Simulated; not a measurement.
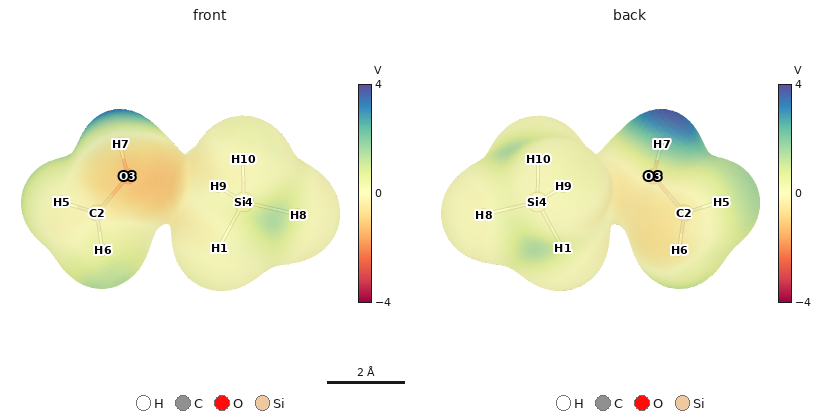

Figure. SiH4···CH3O (doublet). The electrostatic potential painted on the density surface at 0.004 e/bohr³, seen from the front and from behind; the colour scale runs from red (negative) to blue (positive).

The product side of a reaction path; geometry: PBE0-D4/def2-TZVP.

The calculation used an electronic-structure code, UKS PBE0-D4/def2-TZVPP.

```json
{"atom": "H", "x (Å)": "0.0684", "y (Å)": "-0.1865", "z (Å)": "1.7916"}
{"atom": "C", "x (Å)": "-0.0517", "y (Å)": "1.8127", "z (Å)": "-0.8990"}
{"atom": "O", "x (Å)": "0.6758", "y (Å)": "0.6761", "z (Å)": "-1.0462"}
{"atom": "Si", "x (Å)": "-0.1731", "y (Å)": "-1.4828", "z (Å)": "1.1135"}
{"atom": "H", "x (Å)": "-0.3719", "y (Å)": "2.3520", "z (Å)": "-1.7822"}
{"atom": "H", "x (Å)": "0.1061", "y (Å)": "2.3148", "z (Å)": "0.0438"}
{"atom": "H", "x (Å)": "0.5317", "y (Å)": "0.3101", "z (Å)": "-1.9226"}
{"atom": "H", "x (Å)": "-0.5923", "y (Å)": "-2.4847", "z (Å)": "2.1310"}
{"atom": "H", "x (Å)": "-1.2604", "y (Å)": "-1.3464", "z (Å)": "0.1125"}
{"atom": "H", "x (Å)": "1.0673", "y (Å)": "-1.9653", "z (Å)": "0.4577"}
```

Q: Which sites attract a positive test charge, and which a negative one?

A: A positive charge is drawn to the negative regions and a negative charge to the positive ones. The most negative region (about −1.2 V, or −28 kcal/mol for a unit charge) lies over O3, the most positive (about +3.7 V, or +85 kcal/mol for a unit charge) over H7. O3 is a likely acceptor of a hydrogen bond.

Time and hardware: the PBE0-D4/def2-TZVPP run behind this (10 atoms in its input) took 2.8 s on 4 threads of Arm Neoverse V2. Command: `dft run in.yaml --threads 4 --pin off --events-out ev --progress --plain --max-ram 9574MiB`. The host was shared, and the program was a development build.
